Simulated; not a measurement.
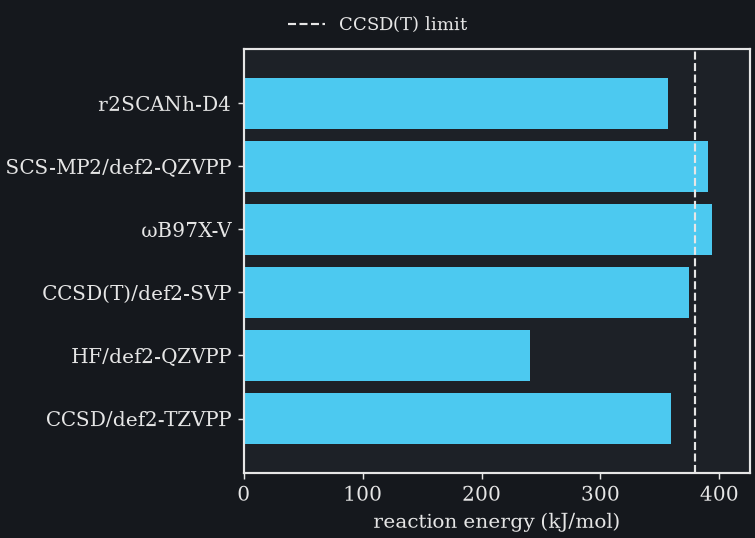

Electronic reaction energy of CH₇OSbSi (C[O][SbH][SiH3]) → CH₂ ([CH2]) [triplet] + SiSbH₅O ([OH][SbH][SiH3]) (SMILES in brackets) at several levels (functionals in def2-TZVPP unless a basis is named), isolated molecules at PBE0-D4 triple-zeta geometries, minima by their frequencies, no zero-point or thermal terms. The line is frozen-core CCSD(T) at the basis limit (MP2 extrapolated from triple and quadruple zeta, plus CCSD(T) less MP2 in a smaller set). The distance of SCS-MP2/def2-QZVPP, CCSD(T)/def2-SVP and CCSD/def2-TZVPP to the limit includes basis error. Core potentials past Kr. The limit lies 8.9 kJ/mol from CCSD(T)/def2-TZVPP, so the line itself is uncertain by a part of that.

**Which level comes closest to the line (CCSD(T) limit), and which misses most?**

Closest CCSD(T)/def2-SVP (374.7 kJ/mol), against 379.8 kJ/mol; farthest HF/def2-QZVPP (240.9 kJ/mol).

**What do zero-point energy and temperature add?**

Zero-point change −28.3 kJ/mol; at 298.15 K and 1 bar the CCSD(T) limit plus thermal terms gives an enthalpy of reaction of 357.4 and a free energy of 311.7 kJ/mol (harmonic PBE0-D4 modes, ideal gas).

Known limits of this run: outer-core shells are correlated without core-valence functions, which makes the correlated values less sure; spin-orbit coupling is left out, and with Sb it can shift these values; one conformer of each flexible molecule; other spin states of the triplet species weren't compared here.
